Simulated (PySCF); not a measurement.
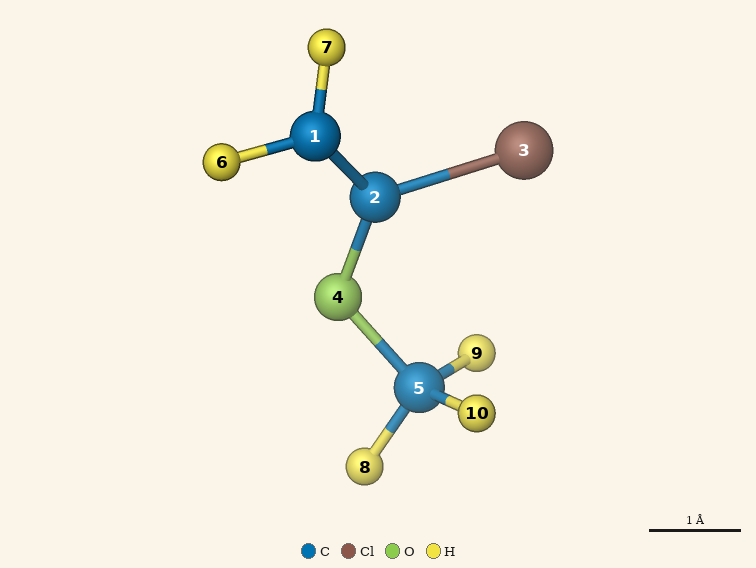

Orthographic view. Atoms fade into the background with distance from the viewer. Geometry: a frame of a GFN2-xTB molecular-dynamics simulation, not a minimum.

Give the geometry as a Z-matrix, atoms in numerical order, with these reference atoms: 2 to 1; 3 to 2, 1; 4 to 2, 1, 3; 5 to 4, 2, 1; 6 to 1, 2, 4; 7 to 1, 6, 2; 8 to 5, 4, 2; 9 to 5, 8, 4; 10 to 5, 9, 8.

```
C  
C    1   1.385
Cl   2   1.784   1   119.9
O    2   1.320   1   126.5   3   173.7
C    4   1.355   2   118.8   1  -135.5
H    1   1.107   2   120.4   4    -8.6
H    1   0.997   6   109.0   2   149.7
H    5   1.126   4   105.7   2   172.3
H    5   1.064   8   109.9   4  -112.1
H    5   1.038   9   105.9   8   121.0
```

Timing: the PBE0/pcSseg-1 NMR shielding run behind this (10 atoms in its input) took 17 s (wall time) on one thread (processor not recorded).
